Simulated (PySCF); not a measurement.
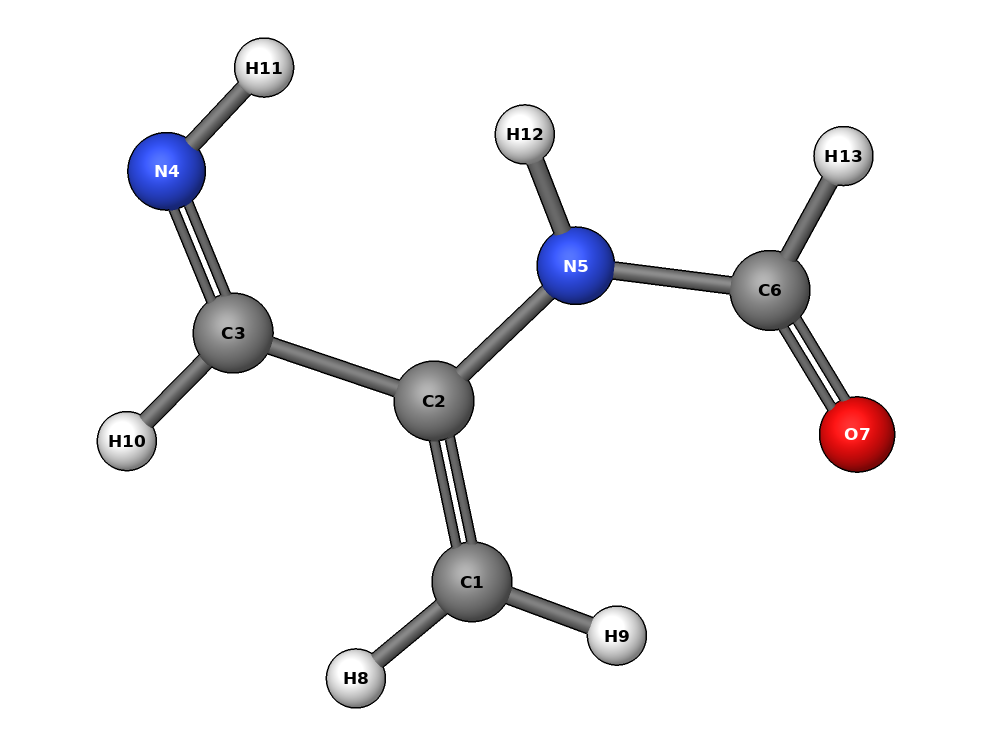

The questions are on isotropic NMR shieldings of the H atoms. Computed geometry: GFN2-xTB optimisation. No frequency run is at hand to confirm it as a minimum. Level of theory: GIAO PBE0/pcSseg-1 NMR shielding, non-relativistic, gas phase (PySCF 2.14.0).

Which H atom is the most shielded (lowest chemical shift)?

Answer. H8 (26.25 ppm).

Which H atom is the least shielded (highest chemical shift)?

Answer. H11 (21.28 ppm).

How wide is the range of H shifts?

Answer. 4.97 ppm.

Give the isotropic NMR shieldings of the H atoms atom by atom.

| atom | σ (ppm) |
| --- | --- |
| H8 | 26.25 |
| H9 | 24.18 |
| H10 | 23.90 |
| H11 | 21.28 |
| H12 | 25.64 |
| H13 | 23.18 |

The PBE0/pcSseg-1 NMR shielding run behind this (13 atoms in its input) took 30 s (wall time) on one thread of Arm Neoverse N1, with a peak memory of 0.7 GiB. The host was shared, so the time is rough.
